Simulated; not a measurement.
Input

```
crystal:
  periodic: [false, false, false]
  atoms:
    - {symbol: Si, position_ang: [-1.439518, 0.606426, -0.329615]}
    - {symbol: C, position_ang: [1.681689, -1.724819, 0.703770]}
    - {symbol: H, position_ang: [-1.381237, -0.874619, -0.446761]}
    - {symbol: H, position_ang: [-2.776334, 1.051447, -0.806793]}
    - {symbol: C, position_ang: [-0.076011, 1.418728, -1.304709]}
    - {symbol: H, position_ang: [1.140286, -0.969991, 1.274043]}
    - {symbol: S, position_ang: [-1.155542, 1.194172, 1.713950]}
    - {symbol: H, position_ang: [2.578365, -2.020116, 1.248051]}
    - {symbol: H, position_ang: [1.966598, -1.319915, -0.267544]}
    - {symbol: H, position_ang: [1.042195, -2.594806, 0.556832]}
    - {symbol: H, position_ang: [-0.157800, 1.152734, -2.361345]}
    - {symbol: H, position_ang: [0.902526, 1.095279, -0.944423]}
    - {symbol: H, position_ang: [-0.134123, 2.505958, -1.220555]}
    - {symbol: H, position_ang: [-2.190992, 0.479623, 2.184899]}
basis:
  gaussian: {orbitals: def2-TZVPP}
hamiltonian: {xc: pbe0, dispersion: d4}
output: {orbitals: {seedname: orbitals}}
```

Run with:

```sh
dft run in.yaml --threads 8 --pin off --events-out ev --progress --plain --max-ram 19148MiB
```

The product side of a reaction path; geometry: PBE0-D4/def2-TZVP.

Computed with an electronic-structure code, RKS PBE0-D4/def2-TZVPP.

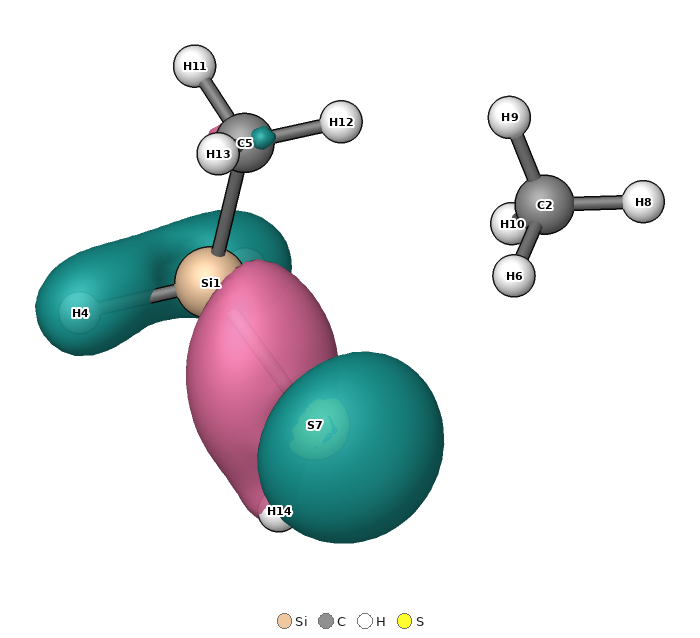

CH$_{6}$SSi···CH$_{4}$. The HOMO−1 at ±0.15 Å⁻³ᐟ² (teal and pink are the two phases), seen at a tilt.

### Where does this orbital lie, and at what energy?

It lies mainly on S7 (about 60 %), Si1 (about 20 %) and H3 (about 5 %). Its energy is −9.07 eV.

Time and hardware: the PBE0-D4/def2-TZVPP run behind this (14 atoms in its input) took 1.7 s on 8 threads of Arm Neoverse V2. The host was shared, so the time is rough. The program was a development build.
